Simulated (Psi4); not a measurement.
**wB97X/def2-SVPD run of C2H2ClO− (SMILES [O-]/C=C/Cl)**

Aim: the vertical singlet–triplet gap of C2H2ClO− at wB97X/def2-SVPD, from 2 runs. 

Program for the calculation: Psi4 1.11.

4 further runs of the same task are left out: 1 that didn't finish, 3 set aside as unsound or not needed.

## (1) The molecule

C2H2ClO−: 6 atoms, total charge -1, spin state singlet. SMILES: `[O-]/C=C/Cl`. The coordinates come from a GFN2-xTB relaxation.

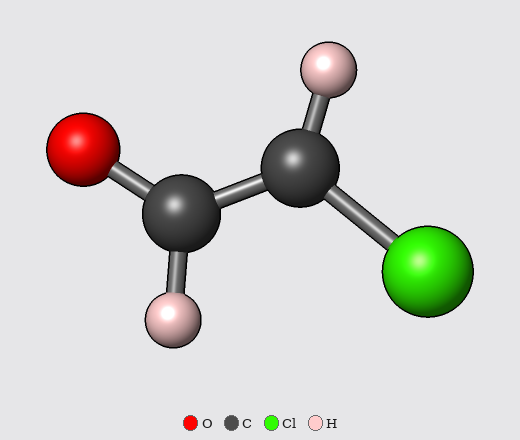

The structure, seen from a chosen angle (oxygen red, carbon dark grey, chlorine green, hydrogen pink).

## (2) Energy and gradient at wB97X/def2-SVPD

File input.inp:

```
memory 1600 mb

molecule geom {
  -1 1
  O
  C 1 1.256793
  C 2 1.353657 1 126.55388
  Cl 3 1.757312 2 120.7092 1 -179.99984
  H 2 1.122018 1 118.62391 3 -179.9842
  H 3 1.075862 2 126.67928 5 -179.91284
  symmetry c1
}

set {
  puream               true
  e_convergence        1e-09
  d_convergence        1e-08
  scf_type             pk
  dft_radial_points    99
  dft_spherical_points 590
}

result, w = gradient("wb97x/def2-SVPD", return_wfn=True)
oeprop(w, "DIPOLE", "LOWDIN_CHARGES", "MAYER_INDICES", title="WB97X")
print_variables()
```

Command:

```sh
$ psi4 input.inp input.out -n 1
```

input.out:

```text
[...]
  Running in c1 symmetry.
[...]
  Nuclear repulsion =  133.728439208499907
[...]
  Multiplicity = 1
[...]
  Nalpha       = 20
  Nbeta        = 20
[...]
    Number of basis functions: 106
[...]
   @RKS iter   1:  -612.32207866775389   -3.66501e-01   6.57801e-03 ADIIS/DIIS
[...]
   @RKS iter  13:  -612.56456634837139   -5.11591e-12   5.89502e-09 DIIS
[...]
    Orbital Energies [Eh]
    ---------------------
    Doubly Occupied:
       1A   -101.305784     2A    -18.946896     3A    -10.124562
       4A    -10.084918     5A     -9.373482     6A     -7.141230
       7A     -7.132677     8A     -7.132146     9A     -0.898676
      10A     -0.800634    11A     -0.619182    12A     -0.475778
      13A     -0.376920    14A     -0.346166    15A     -0.298980
      16A     -0.290303    17A     -0.249964    18A     -0.239245
      19A     -0.136144    20A     -0.086245
[...]
  @RKS Final Energy:  -612.56456634837139
   => Energetics <=
    Nuclear Repulsion Energy =            133.7284392084999070
    One-Electron Energy =               -1116.2805426827255815
    Two-Electron Energy =                 405.8103593618043874
    DFT Exchange-Correlation Energy =     -35.8228222359501345
    Empirical Dispersion Energy =           0.0000000000000000
    VV10 Nonlocal Energy =                  0.0000000000000000
    Total Energy =                       -612.5645663483713861
[...]
  -Total Gradient:
     Atom            X                  Y                   Z
    ------   -----------------  -----------------  -----------------
       1       -0.000024484602    -0.003541208550     0.012649923640
       2        0.000034832070    -0.011749205048     0.008636666346
       3       -0.000025622255     0.009139211858    -0.012273408314
       4       -0.000004570624    -0.001291767437    -0.012719948448
       5        0.000007317494    -0.000688202131    -0.001559590702
       6        0.000012479992     0.008141962372     0.005297251077
[...]
 Multipole Moments:
 ------------------------------------------------------------------------------------
     Multipole            Electronic (a.u.)      Nuclear  (a.u.)        Total (a.u.)
 ------------------------------------------------------------------------------------
 L = 1.  Multiply by 2.5417464519 to convert [e a0] to [Debye]
 Dipole X            :         -0.0005427            0.0011813            0.0006386
 Dipole Y            :         -0.7116226            0.3455143           -0.3661083
 Dipole Z            :          4.0980146           -2.3770324            1.7209821
 Magnitude           :                                                    1.7594929
[...]
```

Run time: 48 s. Hardware: 1 thread of Intel Xeon Platinum 8175M at 2.50GHz (Skylake/Cascade Lake), shared host; peak memory 0.74 GiB.

## (3) The triplet: a single-point energy at U-wB97X/def2-SVPD

File c2h2clo.xyz:

```xyz
6
C2H2ClO
O      1.821140    -0.071370     0.342620
C      0.693870    -0.142570    -0.208490
C     -0.498310     0.170440     0.351080
Cl    -1.989130     0.012370    -0.565770
H      0.636570    -0.498150    -1.271130
H     -0.664140     0.529270     1.351690
```

File c2h2clo.py:

```python
import psi4

psi4.set_memory('1600 MB')
psi4.set_num_threads(1)
psi4.set_output_file('psi4.out', False)

with open('c2h2clo.xyz') as f:
    atoms = ''.join(f.readlines()[2:])
geom = psi4.geometry('-1 3\n' + atoms + 'symmetry c1')

psi4.set_options({
    'basis': 'def2-SVPD',
    'reference': 'uks',
    'puream': True,
    'e_convergence': 1e-09,
    'd_convergence': 1e-08,
    'scf_type': 'pk',
    'dft_radial_points': 99,
    'dft_spherical_points': 590,
    'maxiter': 200,
})

E, wfn = psi4.energy("wb97x", return_wfn=True)
psi4.oeprop(wfn, "MAYER_INDICES", "WIBERG_LOWDIN_INDICES", "DIPOLE")
print(f'wb97x energy: {E:.10f} Eh')
for k, v in sorted(psi4.core.scalar_variables().items()):
    print(f'{k:45s} {v:18.10f}')
```

Command:

```sh
$ python c2h2clo.py
```

psi4.out:

```text
[...]
  Running in c1 symmetry.
[...]
  Nuclear repulsion =  133.728445342700866
[...]
  Multiplicity = 3
[...]
  Nalpha       = 21
  Nbeta        = 19
[...]
    Number of basis functions: 106
[...]
   @UKS iter   1:  -612.12405869039674   -1.68481e-01   6.76880e-03 DIIS/ADIIS
[...]
   @UKS iter  23:  -612.41782958186991   -5.65024e-11   7.75702e-09 DIIS
[...]
   @S^2 Observed:                2.011210313E+00
[...]
    Orbital Energies [Eh]
    ---------------------
    Alpha Occupied:
       1A   -101.332238     2A    -18.963391     3A    -10.134402
       4A    -10.055820     5A     -9.399100     6A     -7.166548
       7A     -7.159149     8A     -7.157657     9A     -0.906923
      10A     -0.828243    11A     -0.645776    12A     -0.489867
      13A     -0.392037    14A     -0.354682    15A     -0.335238
      16A     -0.296931    17A     -0.279042    18A     -0.257974
      19A     -0.157539    20A     -0.145066    21A      0.060695
    Alpha Virtual:
      22A      0.227289    23A      0.248853    24A      0.272279
      25A      0.278556    26A      0.301723    27A      0.307217
[...]
  @UKS Final Energy:  -612.41782958186991
   => Energetics <=
    Nuclear Repulsion Energy =            133.7284453427008657
    One-Electron Energy =               -1115.7181578690872357
    Two-Electron Energy =                 405.3966176150905198
    DFT Exchange-Correlation Energy =     -35.8247346705740313
    Empirical Dispersion Energy =           0.0000000000000000
    VV10 Nonlocal Energy =                  0.0000000000000000
    Total Energy =                       -612.4178295818697961
[...]
 Multipole Moments:
 ------------------------------------------------------------------------------------
     Multipole            Electronic (a.u.)      Nuclear  (a.u.)        Total (a.u.)
 ------------------------------------------------------------------------------------
 L = 1.  Multiply by 2.5417464519 to convert [e a0] to [Debye]
 Dipole X            :         -4.3728399            2.2812148           -2.0916250
 Dipole Y            :          0.1588368            0.0218063            0.1806431
 Dipole Z            :         -0.8541642            0.7518281           -0.1023362
 Magnitude           :                                                    2.1019039
[...]
```

Standard output:

```text
wb97x energy: -612.4178295819 Eh
CURRENT ENERGY                                   -612.4178295819
CURRENT REFERENCE ENERGY                         -612.4178295819
DD SOLVATION ENERGY                                 0.0000000000
DFT FUNCTIONAL TOTAL ENERGY                      -612.4178295819
DFT TOTAL ENERGY                                 -612.4178295819
DFT VV10 ENERGY                                     0.0000000000
DFT XC ENERGY                                     -35.8247346706
GRID ELECTRONS ALPHA                               20.9999999768
GRID ELECTRONS BETA                                18.9999999751
GRID ELECTRONS TOTAL                               39.9999999519
NUCLEAR REPULSION ENERGY                          133.7284453427
ONE-ELECTRON ENERGY                             -1115.7181578691
PCM POLARIZATION ENERGY                             0.0000000000
PE ENERGY                                           0.0000000000
SCF ITERATION ENERGY                             -612.4178295819
SCF ITERATIONS                                     23.0000000000
SCF TOTAL ENERGY                                 -612.4178295819
TWO-ELECTRON ENERGY                               405.3966176151
XC GRID RADIAL POINTS                              99.0000000000
XC GRID SPHERICAL POINTS                          590.0000000000
XC GRID TOTAL POINTS                           336895.0000000000
```

Run time: 78 s. Hardware: 1 thread of Intel Xeon Platinum 8175M at 2.50GHz (Skylake/Cascade Lake), shared host; peak memory 0.74 GiB.

## (4) Results

Level: wB97X/def2-SVPD.

| quantity | value |
| --- | --- |
| singlet: total energy | -612.56457 Eh |
| singlet: HOMO energy | -2.35 eV |
| singlet: LUMO energy | 6.49 eV |
| singlet: HOMO–LUMO gap (to an unbound level, set by the basis) | 8.84 eV |
| singlet: largest force on an atom | 0.787 eV/Å |
| triplet: total energy | -612.41783 Eh |
| triplet: HOMO energy (highest over α and β) | 1.65 eV |
| triplet: LUMO energy (lowest over α and β) | 4.68 eV |
| triplet: ⟨S²⟩ | 2.011 |
| vertical energy of the triplet above the singlet | 3.993 eV |

At this shape the triplet lies 3.99 eV (92 kcal/mol) above the singlet. For an anion a state so high probably lies above electron detachment. The largest force (singlet) is 0.79 eV/Å: the shape isn't a stationary point for this species at this level. The HOMO (triplet) lies at positive energy, 1.65 eV; only total energies tell whether the electron is bound.
